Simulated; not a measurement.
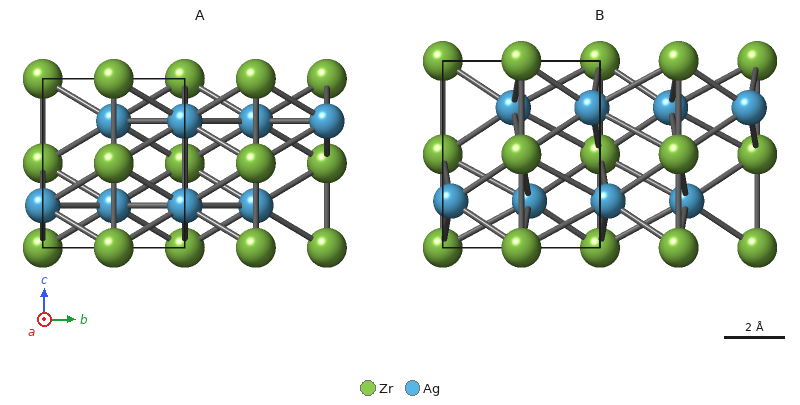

Two geometries of crystalline ZrAg$_{2}$ (built on the random type) (coarse preliminary run), drawn at one scale. One is the start of a relaxation, the other its converged end. The picture is a ball-and-stick view of the conventional cell (2 times the calculation's cell), repeated 1 × 2 × 1 with one cell outlined, seen along the a axis. Lengths and directions refer to the drawn axes.

Method: DFT PBE, scalar-relativistic, plane waves, PAW. (plane-wave cutoff 420 eV; k-point mesh 4 × 4 × 4; occupations gaussian; smearing width 0.1 eV; no spin polarisation; cell and atoms relaxed; force threshold 0.04 eV/Å; at most 70 steps)

### Which one is relaxed?

Structure A is the relaxed one. Case: random cell with space group Cmcm (No. 63). Over 5 accepted moves (6 points after the start) the energy falls by 6.222 eV per cell of the calculation. The largest force component goes from 10 to 0.0011 eV/Å. Pressure: 4.07 GPa at the start and −0.02 GPa at the end. At 1 point the geometry stayed and the basis and grid were re-selected for the new cell (energy shift of 6.4 meV per cell of the calculation at most each time). The largest moves relative to the cell, 0.43 Å, are those of Ag atoms. Zr stays in place. Cell: a 8.505 → 8.322 Å (−2.2 %), b 5.321 → 4.807 Å (−9.7 %), c 6.322 → 5.716 Å (−9.6 %). Volume −20.1 %. Some distances before and after: Ag–Ag 2.126 → 2.774 Å, Ag–Ag 3.406 → 2.775 Å, Ag–Zr 3.570 → 3.120 Å, Ag–Zr 3.498 → 3.121 Å. New bonds form: Ag–Ag (3.41 → 2.77 Å). The space group (tolerance 0.01 Å) goes from Cmcm (No. 63) to P6/mmm (No. 191).

Cost: the PBE cell relaxation behind this (6 atoms in its input) took 62 s of wall time on one thread of Arm Neoverse V2, with a peak memory of 0.47 GiB. Launch command: `dft run input.yaml --threads 1 --pin off --max-ram 2560MiB --backend cpu --events-out ev --progress --plain --runs-dir out`. The host was shared, so the time is rough. The program was a development build.
